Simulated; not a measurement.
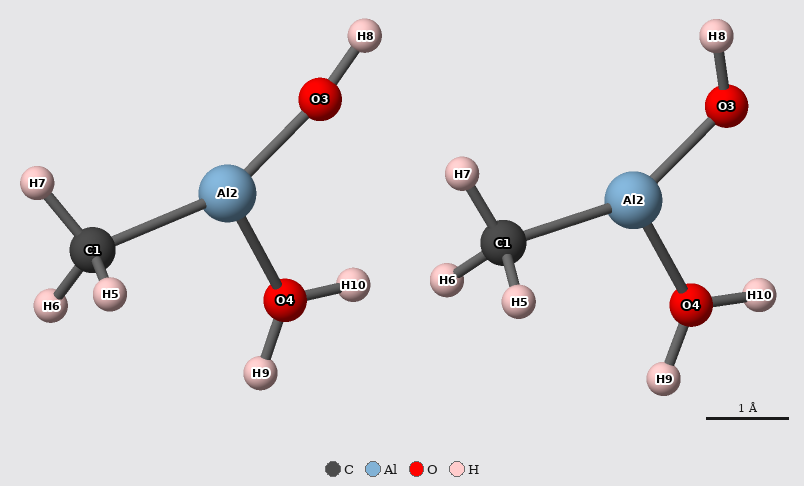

Two geometries of CH$_{6}$AlO$_{2}$ (charge +1), drawn at one scale. One is the start of a relaxation, the other its converged end. Style: ball-and-stick. Shown at a tilt.

The calculation used an electronic-structure code, RHF/STO-3G. Set-up: no spin polarisation; force threshold 0.015 eV/Å; at most 40 steps.

Which one is relaxed?

Answer. The right one is the relaxed one. The run was meant to prepare an end point of a later path (torsion) calculation, from a guessed geometry; whether the relaxed structure still is that end point isn't judged here. The atom that moves furthest after the best rigid fit is H8 (0.67 Å). By element the largest moves are H 0.67 Å, O 0.19 Å, C 0.15 Å, Al 0.13 Å. Near-neighbour distances that change, for instance: C1–Al2 1.960 → 1.871 Å, Al2–O4 1.873 → 1.788 Å, O3–H8 0.951 → 0.978 Å, Al2–O3 1.625 → 1.639 Å. Bond angles that change, for instance: Al2–O3–H8 167.0° → 116.9°, C1–Al2–O4 108.7° → 113.2°, Al2–O4–H10 118.6° → 122.7°. Over 19 accepted moves (27 points after the start) the energy falls by 72.6 kJ/mol. The largest force component goes from 3.8 to 0.0041 eV/Å. The line search rejected the trial steps at points 13, 14, 17, 18, 21, 22, 25, 26 of the run, counted from 0. The forces were under the threshold at step 15 (counted from 0), but the run went on from there. Cost: 50 s on 1 thread of AMD EPYC (Zen 3) (shared host), peak memory 0.12 GiB.

Limits of the set-up: Hartree-Fock leaves out electron correlation; STO-3G is a minimal basis, so the numbers are rough.
